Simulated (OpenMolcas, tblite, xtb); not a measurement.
# How methods differ on C3H4F2 (SMILES C/C(F)=C\F)

The species is C3H4F2 (9 atoms), meant as a singlet with charge 0. SMILES: `C/C(F)=C\F`. Geometry: relaxed at PBE0-D4/def2-TZVP.

Each level gives the dipole moment (D). The values are calculated.

```
                              level             kind     program  value (D)   CPU time
                          IPEA1-xTB   semi-empirical      tblite       0.81          -
                           GFN0-xTB   semi-empirical         xtb       0.72          -
    HF/6-31G* (spherical functions)     Hartree–Fock  OpenMolcas       0.61      5.5 s
 SVWN5/6-31G* (spherical functions)              LDA  OpenMolcas       0.64       21 s
   PBE/6-31G* (spherical functions)              GGA  OpenMolcas       0.59       29 s
 M06-L/6-31G* (spherical functions)         meta-GGA  OpenMolcas       0.61       39 s
M06-2X/6-31G* (spherical functions)  hybrid meta-GGA  OpenMolcas       0.61       36 s
```

The values span 0.59 to 0.81 D. Magnitudes only. Times are those of the runs behind each value, whatever else they computed, on shared processors: orders of magnitude only.

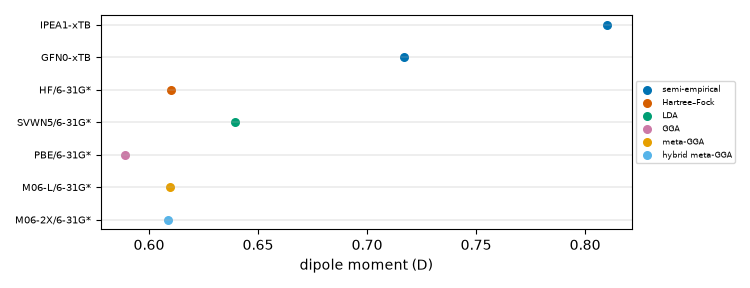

The values of the table, level by level.

Wall time of the runs with 9 atoms in the input: OpenMolcas (5 runs), 6.3 to 40 s each on one thread of Arm Neoverse V2. The times give a sense of scale, and aren't a controlled comparison. The hosts were shared with other jobs, which can slow a run.
